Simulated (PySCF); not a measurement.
## Electronic structure of C$_{5}$H$_{13}$OPSi$_{2}$ in real space

| atom | x (Å) | y (Å) | z (Å) |
| --- | --- | --- | --- |
| C | 3.1263 | -0.7582 | -0.6304 |
| C | 2.6724 | -0.0043 | 0.5932 |
| O | 3.3482 | 0.8406 | 1.1293 |
| C | 1.2943 | -0.3355 | 1.0604 |
| Si | 0.0877 | 0.8440 | 0.1402 |
| C | -1.6069 | 0.9460 | 1.0418 |
| C | -2.6180 | -0.0393 | 0.4577 |
| Si | -2.5635 | -0.0171 | -1.4558 |
| P | -0.3738 | 0.0975 | -1.9331 |
| H | 3.1766 | -1.8238 | -0.4157 |
| H | 2.4034 | -0.6039 | -1.4314 |
| H | 4.1046 | -0.4088 | -0.9492 |
| H | 1.2199 | -0.1405 | 2.1283 |
| H | 1.0440 | -1.3749 | 0.8595 |
| H | 0.6768 | 2.1821 | 0.0314 |
| H | -1.9855 | 1.9605 | 0.9098 |
| H | -1.5054 | 0.7897 | 2.1165 |
| H | -2.3823 | -1.0474 | 0.8071 |
| H | -3.6201 | 0.1880 | 0.8236 |
| H | -3.2020 | 1.1872 | -1.9912 |
| H | -3.1686 | -1.2253 | -2.0197 |
| H | -0.1387 | -1.2374 | -1.6584 |

Geometry: GFN2-xTB.

Method: PBE0/pcSseg-1, SCF density, gas phase, non-relativistic in PySCF.

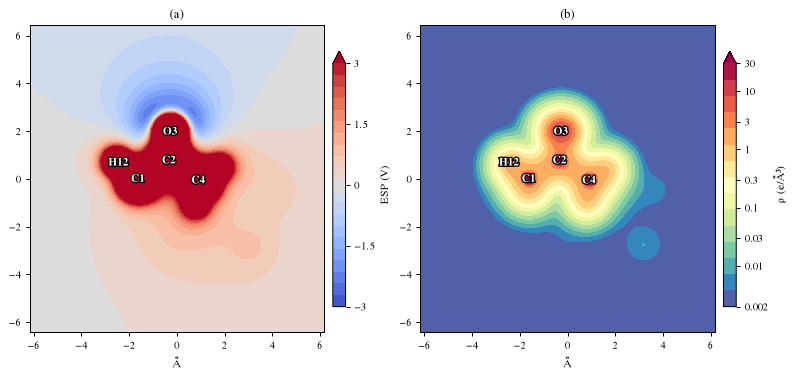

Figure 1. (a) electrostatic potential; (b) total electron density on the plane of atoms C2, C1 and H12.

Read the bonding off the picture.

The plane passes through C, O and H nuclei.
C–O (1.21 Å): ρ is about 3.3 e/Å³ halfway.
C–C (1.49 Å): the density is about 1.8 e/Å³ at the midpoint.
C–H (1.09 Å): ρ is about 2 e/Å³ halfway.
In this plane, outside the dense part of the molecule, the potential is most negative (−2.3 V) near O3.

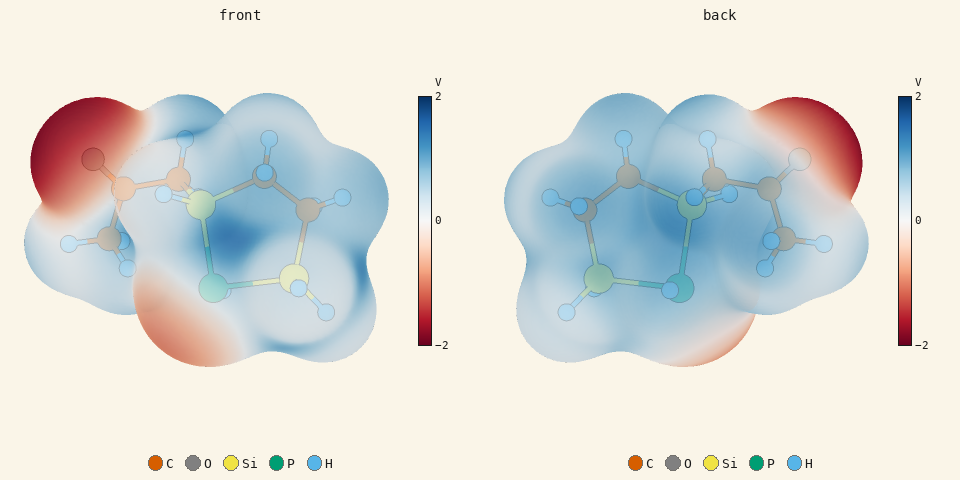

Figure 2. The molecular electrostatic potential painted on the density surface at 0.002 e/bohr³, seen from the front and from behind; the colour scale runs from red (negative) to blue (positive).

Where is the surface potential most negative and most positive?

The most negative region (about −1.8 V) lies over O3, the most positive (about +1.3 V) over Si5, Si8 and H14. O3 is a likely acceptor of a hydrogen bond.

How polar is the molecule by this calculation?

Its dipole moment is 3.75 D.

Time and hardware: the PBE0/pcSseg-1 NMR shielding run behind this (22 atoms in its input) took 3.4 min (wall time) on one thread of Intel Xeon at 2.5 GHz, with a peak memory of 1.1 GiB. The host was shared, so the time is rough.
